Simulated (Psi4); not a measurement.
**NH2 (SMILES [NH2]) at UHF/3-21G**

What is the vertical ionisation energy of NH2 at UHF/3-21G? 

The calculation is run with Psi4 1.11.

### 1 Starting point

The species is NH2 (3 atoms), meant as a doublet with charge 0. As SMILES, `[NH2]`. Geometry: relaxed at PBE0-D4/def2-TZVP.

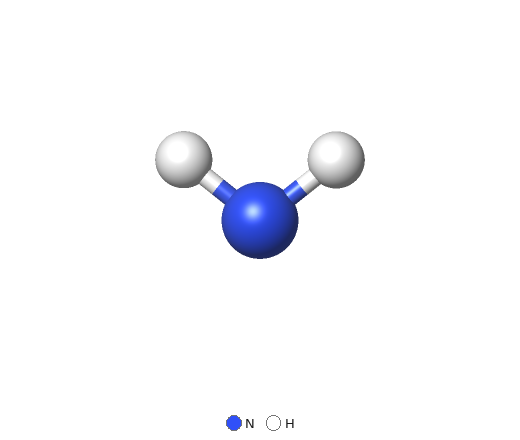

Viewed from a chosen angle; nitrogen blue, hydrogen white.

### 2 Energy and gradient at UHF/3-21G

File h2n.xyz:

```xyz
3
H2N
N      0.337090    -0.200010     0.166180
H      0.130750     0.805920     0.159430
H     -0.467840    -0.605900    -0.325600
```

File run_ase.py:

```python
import numpy as np
from ase.calculators.psi4 import Psi4
from ase.io import read

a = read('h2n.xyz')
calc = Psi4(atoms=a, method='hf', basis='3-21G', memory='2200MB', num_threads=1, charge=0, multiplicity=2, label='psi4-calc', reference='uhf')
calc.psi4.set_options({'puream': True, 'e_convergence': 1e-09, 'd_convergence': 1e-08, 'scf_type': 'pk', 'maxiter': 100})
a.calc = calc

forces = a.get_forces()
print(f'energy: {a.get_potential_energy():.6f} eV')
print('forces / eV A^-1')
print(np.round(forces, 5))
```

The run is started by

```console
$ python run_ase.py
```

psi4-calc.dat:

```text
[...]
  Running in c1 symmetry.
[...]
  Nuclear repulsion =    7.543471872528530
[...]
  Multiplicity = 2
[...]
  Nalpha       = 5
  Nbeta        = 4
[...]
    Number of basis functions: 13
[...]
   @UHF iter   1:   -55.21755237145842   -6.44093e-01   1.55950e-02 DIIS/ADIIS
[...]
   @UHF iter  12:   -55.24512643502388   -7.10543e-15   1.95363e-09 DIIS
[...]
   @S^2 Observed:                7.566699835E-01
[...]
    Orbital Energies [Eh]
    ---------------------
    Alpha Occupied:
       1A    -15.500638     2A     -1.159807     3A     -0.631885
       4A     -0.498267     5A     -0.482378
    Alpha Virtual:
       6A      0.260887     7A      0.345755     8A      1.129358
       9A      1.255443    10A      1.300363    11A      1.420785
      12A      1.550157    13A      2.374737
    Beta Occupied:
       1A    -15.470131     2A     -1.035593     3A     -0.606538
[...]
  @UHF Final Energy:   -55.24512643502388
   => Energetics <=
    Nuclear Repulsion Energy =              7.5434718725285297
    One-Electron Energy =                 -89.7610988046274940
    Two-Electron Energy =                  26.9725004970750852
    Total Energy =                        -55.2451264350238773
  UHF NO Occupations:
  HONO-2 :    3  A 1.9985140
  HONO-1 :    4  A 1.9982707
[...]
 Multipole Moments:
 ------------------------------------------------------------------------------------
     Multipole            Electronic (a.u.)      Nuclear  (a.u.)        Total (a.u.)
 ------------------------------------------------------------------------------------
 L = 1.  Multiply by 2.5417464519 to convert [e a0] to [Debye]
 Dipole X            :          0.1166982           -0.8289275           -0.7122293
 Dipole Y            :         -0.0692477            0.4918466            0.4225988
 Dipole Z            :          0.0575287           -0.4086399           -0.3511111
 Magnitude           :                                                    0.8995218
[...]
  -Total Gradient:
     Atom            X                  Y                   Z
    ------   -----------------  -----------------  -----------------
       1        0.005113004086    -0.003037269949     0.002520207710
       2       -0.004159310980    -0.002258793993    -0.002558526282
       3       -0.000953693106     0.005296063942     0.000038318572
[...]
```

On the terminal:

```text
energy: -1503.296461 eV
forces / eV A^-1
[[-0.26292  0.15618 -0.12959]
 [ 0.21388  0.11615  0.13156]
 [ 0.04904 -0.27233 -0.00197]]
```

Run time: 5.4 s. Hardware: 1 thread of Intel Xeon at 2.50GHz (Skylake/Cascade Lake), shared host; peak memory 0.19 GiB.

### 3 The singlet cation: the energy at HF/3-21G

File job.py:

```python
import psi4

psi4.set_memory(2200000000)
psi4.set_num_threads(1)
psi4.core.set_output_file('h2n.out', False)

geom = psi4.geometry("""
1 1
N      0.337090    -0.200010     0.166180
H      0.130750     0.805920     0.159430
H     -0.467840    -0.605900    -0.325600
symmetry c1
""")

psi4.set_options({
    'reference': 'rhf',
    'puream': True,
    'e_convergence': 1e-09,
    'd_convergence': 1e-08,
    'scf_type': 'pk',
})

E = psi4.energy("scf/3-21G")
print(f'total energy {E:.8f} hartree = {E * 27.211386:.5f} eV')
for k, v in sorted(psi4.core.scalar_variables().items()):
    print(f'{k:45s} {v:18.10f}')
```

The run is started by

```console
$ python job.py
```

h2n.out:

```text
[...]
  Running in c1 symmetry.
[...]
  Nuclear repulsion =    7.543471872528530
[...]
  Multiplicity = 1
[...]
  Nalpha       = 4
  Nbeta        = 4
[...]
    Number of basis functions: 13
[...]
   @RHF iter   1:   -54.77735622409467   -2.03897e-01   2.17965e-02 DIIS/ADIIS
[...]
   @RHF iter   9:   -54.81923792581731   -7.10543e-14   3.14639e-09 DIIS
[...]
    Orbital Energies [Eh]
    ---------------------
    Doubly Occupied:
       1A    -16.048833     2A     -1.561568     3A     -1.081654
       4A     -0.929006
[...]
  @RHF Final Energy:   -54.81923792581731
   => Energetics <=
    Nuclear Repulsion Energy =              7.5434718725285297
    One-Electron Energy =                 -85.4833000739322983
    Two-Electron Energy =                  23.1205902755864550
    Total Energy =                        -54.8192379258173190
[...]
 Multipole Moments:
 ------------------------------------------------------------------------------------
     Multipole            Electronic (a.u.)      Nuclear  (a.u.)        Total (a.u.)
 ------------------------------------------------------------------------------------
 L = 1.  Multiply by 2.5417464519 to convert [e a0] to [Debye]
 Dipole X            :         -0.0751623           -0.9230241           -0.9981864
 Dipole Y            :          0.0402267            0.4940110            0.5342377
 Dipole Z            :          0.0000000            0.0000000            0.0000000
 Magnitude           :                                                    1.1321599
[...]
```

On the terminal:

```text
total energy -54.81923793 hartree = -1491.70744 eV
CURRENT ENERGY                                    -54.8192379258
CURRENT REFERENCE ENERGY                          -54.8192379258
DD SOLVATION ENERGY                                 0.0000000000
HF KINETIC ENERGY                                  54.6176912726
HF POTENTIAL ENERGY                              -109.4369291984
HF TOTAL ENERGY                                   -54.8192379258
HF VIRIAL RATIO                                     2.0036901350
NUCLEAR REPULSION ENERGY                            7.5434718725
ONE-ELECTRON ENERGY                               -85.4833000739
PCM POLARIZATION ENERGY                             0.0000000000
PE ENERGY                                           0.0000000000
SCF ITERATION ENERGY                              -54.8192379258
SCF ITERATIONS                                      9.0000000000
SCF TOTAL ENERGY                                  -54.8192379258
TWO-ELECTRON ENERGY                                23.1205902756
```

Run time: 5.4 s. Hardware: 1 thread of Intel Xeon at 2.50GHz (Skylake/Cascade Lake), shared host; peak memory 0.18 GiB.

### 4 Outcome

Level: UHF/3-21G.

| quantity | value |
| --- | --- |
| doublet NH2: total energy | -55.24513 Eh |
| doublet NH2: dipole moment | 2.29 D |
| doublet NH2: HOMO energy (highest over α and β) | -11.72 eV |
| doublet NH2: LUMO energy (lowest over α and β) | 4.80 eV |
| doublet NH2: ⟨S²⟩ | 0.757 |
| doublet NH2: largest force on an atom | 0.332 eV/Å |
| singlet cation: total energy | -54.81924 Eh |
| singlet cation: HOMO energy | -25.28 eV |
| singlet cation: LUMO energy | -9.85 eV |
| singlet cation: HOMO–LUMO gap | 15.43 eV |
| vertical ionisation energy (to the singlet cation) | 11.589 eV |

**Reading.** Removing an electron at fixed nuclei costs 11.59 eV (267 kcal/mol). The largest force (doublet NH2) is 0.33 eV/Å: the shape isn't a stationary point for this species at this level. Only the singlet of the ionised species was computed; a triplet could lie lower.
